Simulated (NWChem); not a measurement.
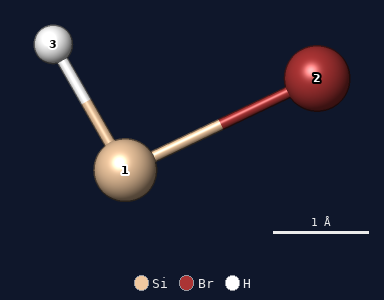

Figure 1. The input geometry (ball-and-stick view, seen on its broad side; atoms are numbered from 1 in the order of the input). Bond lengths as drawn: Br–Si 2.24 Å and H–Si 1.53 Å.

SiHBr: GW calculation

The run: GW calculation of SiHBr. Method and program: G0W0 (M11-L)/cc-pVTZ, RKS (NWChem 7.3.0).

The geometry comes from this level: PBE0-D4/def2-TZVP.

The program's output
```
Northwest Computational Chemistry Package (NWChem) 7.3.0
             --------------------------------------------------------

           Job information
           ---------------

    nwchem branch   = 7.3.0
    use scalapack   = T
    input           = nw.nw
    prefix          = nw.
    data base       = ./nw.db
    status          = startup
    nproc           =        1

           Memory information
           ------------------

    heap     =     72089598 doubles =      550.0 Mbytes
    stack    =     72089595 doubles =      550.0 Mbytes
    global   =    144179200 doubles =     1100.0 Mbytes (distinct from heap & stack)
    total    =    288358393 doubles =     2200.0 Mbytes
    verify   = yes
    hardfail = no

           Directory information
           ---------------------

  0 permanent = .
  0 scratch   = .

                                NWChem Input Module
                                -------------------

                                       BrHSi
                                       -----

 Scaling coordinates for geometry "geometry" by  1.889725989
 (inverse scale =  0.529177249)

 CS  symmetry detected

                             Geometry "geometry" -> ""
                             -------------------------

 Output coordinates in angstroms (scale by  1.889725989 to convert to a.u.)

  No.       Tag          Charge          X              Y              Z
 ---- ---------------- ---------- -------------- -------------- --------------
    1 Si                  14.0000     0.07054075    -1.56794608     0.00000000
    2 Br                  35.0000     0.01320477     0.67611238     0.00000000
    3 H                    1.0000    -1.44973744    -1.71268818     0.00000000

      Atomic Mass
      -----------

      Si                27.976930
      Br                79.916500
      H                  1.007825

 Effective nuclear repulsion energy (a.u.)     126.9735933682

            Nuclear Dipole moment (a.u.)
            ----------------------------
        X                 Y               Z
 ---------------- ---------------- ----------------
     0.0000000000     0.0000000000     0.0000000000

      Symmetry information
      --------------------

 Group name             Cs
 Group number              2
 Group order               2
 No. of unique centers     3

      Symmetry unique atoms

     1    2    3

            XYZ format geometry
            -------------------
     3
 geometry
 Si                    0.07054075    -1.56794608     0.00000000
 Br                    0.01320477     0.67611238     0.00000000
 H                    -1.44973744    -1.71268818     0.00000000

 ==============================================================================
                                internuclear distances
 ------------------------------------------------------------------------------
       center one      |      center two      | atomic units |  angstroms
 ------------------------------------------------------------------------------
    2 Br               |   1 Si               |     4.24204  |     2.24479
    3 H                |   1 Si               |     2.88590  |     1.52715
 ------------------------------------------------------------------------------
                         number of included internuclear distances:          2
 ==============================================================================

 ==============================================================================
                                 internuclear angles
 ------------------------------------------------------------------------------
        center 1       |       center 2       |       center 3       |  degrees
 ------------------------------------------------------------------------------
    2 Br               |   1 Si               |   3 H                |    93.98
 ------------------------------------------------------------------------------
                            number of included internuclear angles:          1
 ==============================================================================

 Summary of "ao basis" -> "" (spherical)
 ------------------------------------------------------------------------------
       Tag                 Description            Shells   Functions and Types
 ---------------- ------------------------------  ------  ---------------------
 *                          cc-pVTZ                   on all atoms

 Summary of "ri basis" -> "" (spherical)
 ------------------------------------------------------------------------------
       Tag                 Description            Shells   Functions and Types
 ---------------- ------------------------------  ------  ---------------------
 *                      def2-TZVP-RIFIT               on all atoms

                                 NWChem GW Module
                                 ----------------

                                       BrHSi

                                 NWChem DFT Module
                                 -----------------

                                       BrHSi

                      Basis "ao basis" -> "ao basis" (spherical)
                      -----
  [basis functions not shown]

 Summary of "ao basis" -> "ao basis" (spherical)
 ------------------------------------------------------------------------------
       Tag                 Description            Shells   Functions and Types
 ---------------- ------------------------------  ------  ---------------------
 Si                         cc-pVTZ                 12       34   5s4p2d1f
 Br                         cc-pVTZ                 15       43   6s5p3d1f
 H                          cc-pVTZ                  6       14   3s2p1d

  int_init: cando_txs set to always be  F
  Caching 1-el integrals
   Time after variat. SCF:      5.9

     ---------------------------------------------
      Total Density - Mulliken Population Analysis
     ---------------------------------------------

    Atom       Charge   Shell Charges
 -----------   ------   -------------------------------------------------------
    1 Si  14    13.48   2.00  1.93  0.17  1.09  0.66  5.50  0.54  0.88  0.54  0.05  0.08  0.02
    2 Br  35    35.39   2.00  2.00  1.93  0.37  1.15  0.48  6.00  5.85  1.20  3.06  1.31  9.68  0.32  0.02  0.00
    3 H    1     1.14   0.24  0.56  0.32  0.00  0.01  0.00
   Time prior to 1st pass:      5.9

           Memory utilization after 1st SCF pass:
           Heap Space remaining (MW):       37.88            37882566
          Stack Space remaining (MW):       72.09            72089004

   convergence    iter        energy       DeltaE   RMS-Dens  Diis-err    time
 ---------------- ----- ----------------- --------- --------- ---------  ------
 d= 0,ls=0.0,diis     1  -2864.1869990180 -2.99D+03  1.32D-02  2.24D+00    12.0
 d= 0,ls=0.0,diis     2  -2864.1759074186  1.11D-02  1.11D-02  3.88D-01    18.2
 d= 0,ls=0.0,diis     3  -2864.1563086225  1.96D-02  5.97D-03  4.87D-01    24.8
 d= 0,ls=0.0,diis     4  -2864.2441758098 -8.79D-02  9.36D-04  3.67D-03    31.4
 d= 0,ls=0.0,diis     5  -2864.2445261936 -3.50D-04  4.09D-04  9.13D-04    38.4
  Resetting Diis
 d= 0,ls=0.0,diis     6  -2864.2446752640 -1.49D-04  1.67D-04  1.61D-04    45.0
 d= 0,ls=0.0,diis     7  -2864.2447114060 -3.61D-05  7.03D-05  1.12D-05    51.5
 d= 0,ls=0.0,diis     8  -2864.2447103462  1.06D-06  4.31D-05  1.39D-05    58.0
 d= 0,ls=0.0,diis     9  -2864.2447132622 -2.92D-06  1.32D-05  1.03D-06    64.5
 d= 0,ls=0.0,diis    10  -2864.2447134103 -1.48D-07  7.40D-06  3.53D-07    71.0

         Total DFT energy =    -2864.244713410294
      One electron energy =    -4239.282454301867
           Coulomb energy =     1360.800377320543
    Exchange-Corr. energy =     -112.736229797131
 Nuclear repulsion energy =      126.973593368161

 Numeric. integr. density =       50.000002457164

     Total iterative time =     65.1s

                  Occupations of the irreducible representations
                  ----------------------------------------------

                     irrep           alpha         beta
                     --------     --------     --------
                     a'               19.0         19.0
                     a"                6.0          6.0

     ---------------------------------------------
      Total Density - Mulliken Population Analysis
     ---------------------------------------------

    Atom       Charge   Shell Charges
 -----------   ------   -------------------------------------------------------
    1 Si  14    13.89   2.00  2.09  0.11  1.16  0.50  5.43  0.59  1.21  0.56  0.07  0.14  0.03
    2 Br  35    35.19   2.00  1.98  2.13  0.31  1.10  0.45  6.00  5.91  1.14  2.99  1.13  9.62  0.39  0.02  0.00
    3 H    1     0.92   0.24  0.47  0.21  0.01 -0.00  0.00

     -------------------------------------------
      Total Density - Lowdin Population Analysis
     -------------------------------------------

    Atom       Charge   Shell Charges
 -----------   ------   -------------------------------------------------------
    1 Si  14    13.93   1.99  1.47  0.58  0.97  0.54  4.81  1.13  1.13  0.83  0.07  0.34  0.09
    2 Br  35    34.93   2.00  1.93  1.35  0.75  1.16  0.57  5.99  4.85  1.88  2.92  1.45  9.30  0.67  0.10  0.01
    3 H    1     1.14   0.24  0.49  0.31  0.01  0.09  0.01

                             ***********************
                             ***        GW       ***
                             ***********************

                      Basis "ri basis" -> "ri basis" (spherical)
                      -----
  [basis functions not shown]

 Summary of "ri basis" -> "ri basis" (spherical)
 ------------------------------------------------------------------------------
       Tag                 Description            Shells   Functions and Types
 ---------------- ------------------------------  ------  ---------------------
 Si                     def2-TZVP-RIFIT             29      113   9s7p6d5f2g
 Br                     def2-TZVP-RIFIT             37      159   10s9p8d5f4g1h
 H                      def2-TZVP-RIFIT              7       15   4s2p1d

  int_init: cando_txs set to always be  F
  int_init: cando_txs set to always be  F

                 Memory Information
                 ------------------
          Available GA per process is          1099.9 MBs
          Available stack per process is        550.0 MBs
          Available heap per process is         294.0 MBs

          Peak memory in Initialization
              Peak GA per process is                  6.1 MBs
              Peak stack per process is               0.1 MBs
              Peak heap per process is                6.6 MBs
              Memory not in MA per process            0.0 MBs

          Peak memory in CDGW Calculation
              Peak GA per process is                  7.5 MBs
              Peak stack per process is               1.3 MBs
              Peak heap per process is                1.5 MBs
              Memory not in MA per process            0.0 MBs

          Computing 2-center integrals
          Computing Inverse Cholesky factor
          Computing 3-center integrals
          Computing Vxc

 Grid_pts file          = ./nw.gridpts.0
 Record size in doubles =  12289        No. of grid_pts per rec  =   3070
 Max. records in memory =     53        Max. recs in file   = *********

          Computing Sigma_x
          Computing W(iw) on the imaginary grid
          Solving quasiparticle equations

                  Alpha Orbitals
          State     Energy (eV)     Error (eV)
          -----------------------------------
@GW        24        -10.454           0.003
@GW        25         -8.917           0.002
@GW        26         -1.244           0.002
@GW        27          1.604           0.002
@GW        28          2.935           0.005

     GW Timing Statistics
   ------------------------
   Init.   :          0.1s
     ERIs  :          0.8s
     Distr.:          0.0s
     Vxc   :          0.3s
   Vmo     :          0.0s
   iW      :          0.9s
   I_n     :          0.0s
   R_n     :          0.1s
   GW total:          2.2s

 Task  times  cpu:       73.2s     wall:       73.2s
 Total times  cpu:       73.2s     wall:       73.2s
```

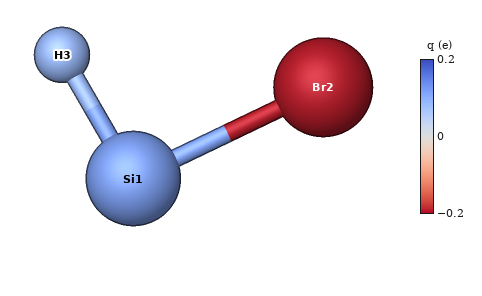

Figure 2. Mulliken charges, as the colour of each atom (ball-and-stick view, seen on its broad side; atoms are numbered from 1 in the order of the input). By element: Si +0.11, Br −0.19 and H +0.08 e.

This output came from the following input.

Input file
```
start nw
title "BrHSi"
memory 2200 mb
charge 0

geometry units angstroms noautoz
 Si      -0.624700       0.521900      -0.296100
 Br       1.340900       0.401500       0.781400
 H       -0.727100      -0.988300      -0.498600
end

basis spherical bse
 * library cc-pVTZ
end

basis "ri basis" spherical bse
 * library def2-TZVP-RIFIT
end

dft
 xc m11-l
 grid medium
 direct
 maxiter 150
 mulliken
 print low
end

gw
 method cdgw
 states alpha occ 2 vir 3
end

task dft gw
```

Launch command:
```bash
nwchem nw.nw > nw.out
```

Summary

```json
{"quantity": "outcome", "value": "converged"}
{"quantity": "total energy", "value": "−2864.244713 hartree"}
{"quantity": "hardware", "value": "1 thread of AMD EPYC (Zen 3), 24 GiB of memory available, shared host"}
{"quantity": "wall time", "value": "74 s"}
{"quantity": "peak memory", "value": "0.14 GiB"}
```
